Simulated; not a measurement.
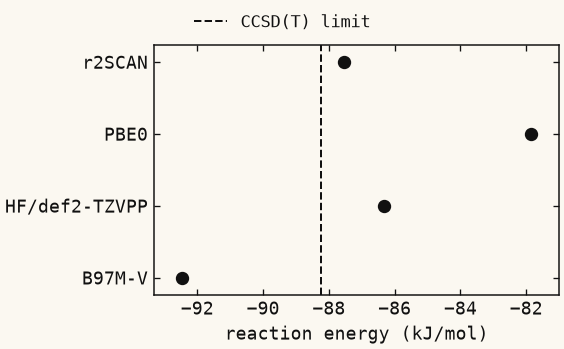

Electronic reaction energy of AlB₂H₅O ([BH2][AlH][BH]O) + H₂Te ([TeH2]) → BH₃TeO (OB[TeH]) + AlBH₄ ([BH2][AlH2]) (SMILES in brackets) at several levels (functionals in def2-TZVPP unless a basis is named), isolated molecules at PBE0-D4 triple-zeta geometries, minima by their frequencies, no zero-point or thermal terms. The line is frozen-core CCSD(T) at the basis limit (MP2 extrapolated from triple and quadruple zeta, plus CCSD(T) less MP2 in a smaller set). No dispersion term is added to r2SCAN and PBE0. Core potentials past Kr.

Q: What do zero-point energy and temperature add?

A: Zero-point change 3.4 kJ/mol; at 298.15 K and 1 bar the CCSD(T) limit plus thermal terms gives an enthalpy of reaction of −87.3 and a free energy of −84.2 kJ/mol (harmonic PBE0-D4 modes, ideal gas).

Q: Give the values.

A:
```csv
level,kJ/mol,less CCSD(T) limit
r2SCAN,−87.5,0.7
PBE0,−81.8,6.4
HF/def2-TZVPP,−86.3,1.9
B97M-V,−92.5,−4.2
CCSD(T) limit,−88.2,0.0
```

Known limits of this run: outer-core shells are correlated without core-valence functions, which makes the correlated values less sure; spin-orbit coupling is left out, and with Te it can shift these values; one conformer of each flexible molecule.
